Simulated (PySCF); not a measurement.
# Atomic calculation for Hf⁴⁹⁺

- system: Hf⁴⁹⁺, configuration 1s2 2s2 2p6 3s2 3p6 3d5, multiplicity 6.
- method: unrestricted TPSSh, even-tempered 16s10p7d4f3g, non-relativistic, point nucleus (PySCF)

## Input
```python
from pyscf import gto, scf, dft, mp, cc
mol = gto.M(atom="Hf 0 0 0", charge=49, spin=5, symmetry="D2h",
            basis=gto.etbs([(0, 16, 11, 2.5), (1, 10, 14, 2.5), (2, 7, 14, 2.5), (3, 4, 55, 2.7), (4, 3, 82, 2.7)]))
mf = dft.UKS(mol, xc="TPSSH")
mf.irrep_nelec = {'Ag': (5, 3), 'B1g': (1, 0), 'B2g': (1, 0), 'B3g': (1, 0), 'B1u': (2, 2), 'B2u': (2, 2), 'B3u': (2, 2)}
mf.kernel()
```

The script is an equivalent of what the driver set up; the driver started from orbitals of its own, so the log can be shorter than this script's would be, and it computed the properties (radii, ⟨L²⟩, response) afterwards. It held the occupations shell by shell, which the script's counts by irreducible representation don't always enforce.

## The program's output (extracts)
```
damping factor = 0
level_shift factor = 0
DIIS = <class 'pyscf.scf.diis.CDIIS'>
diis_start_cycle = 1
diis_space = 10
diis_damp = 0
SCF conv_tol = 1e-09
SCF conv_tol_grad = None
number electrons alpha = 14  beta = 9
XC functionals = TPSSH
    V. N. Staroverov, G. E. Scuseria, J. Tao, and J. P. Perdew.,  J. Chem. Phys. 119, 12129 (2003)
cycle= 1 E= -12290.9293379855  delta_E= -0.00479  |g|= 0.0171  |ddm|= 0.0322
cycle= 2 E= -12290.9293392426  delta_E= -1.26e-06  |g|= 0.0017  |ddm|= 0.000391
cycle= 3 E= -12290.9293392567  delta_E= -1.41e-08  |g|= 6.34e-05  |ddm|= 3.36e-05
cycle= 4 E= -12290.9293392567  delta_E= -2.73e-11  |g|= 3.57e-07  |ddm|= 1.42e-06
converged SCF energy = -12290.9293392567  <S^2> = 8.7500878  2S+1 = 6.0000293
```

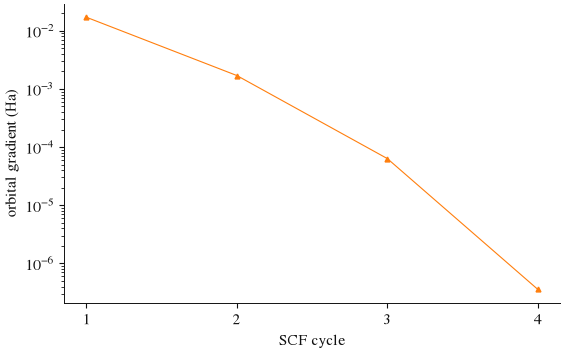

Figure 1. Convergence: orbital gradient against the SCF cycle. The residual falls at every step. It goes from 0.017 to 3.6×10⁻⁷ in 4 steps.

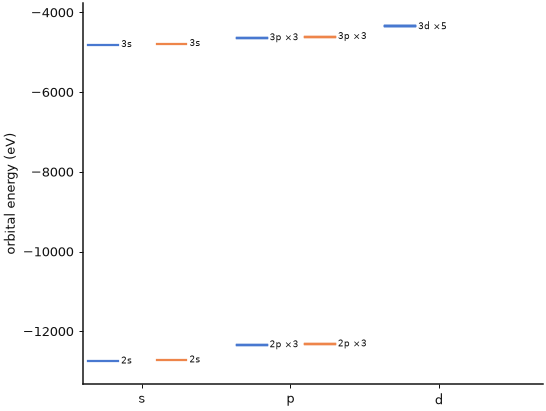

Figure 2. Orbital energies of the mean field, from the top down to −12.75 keV, by angular momentum, α spin at the left of each column and β at the right; ×n counts the orbitals under one label. The highest filled orbital is 3d α at −4349 eV, the lowest empty one d β at −4299 eV.

## Results in brief

| quantity | value |
| --- | --- |
| outcome | converged |
| total energy | −12290.9293 hartree |
| kinetic energy | 12291.9343 hartree |
| ⟨S²⟩ | 8.750 |
| SCF iterations | 4 |
| hardware | 1 CPU thread, shared host |
| CPU time | 7.1 s (integrals apart) |

## Notes

Relativity is left out, which matters for an atom this heavy.
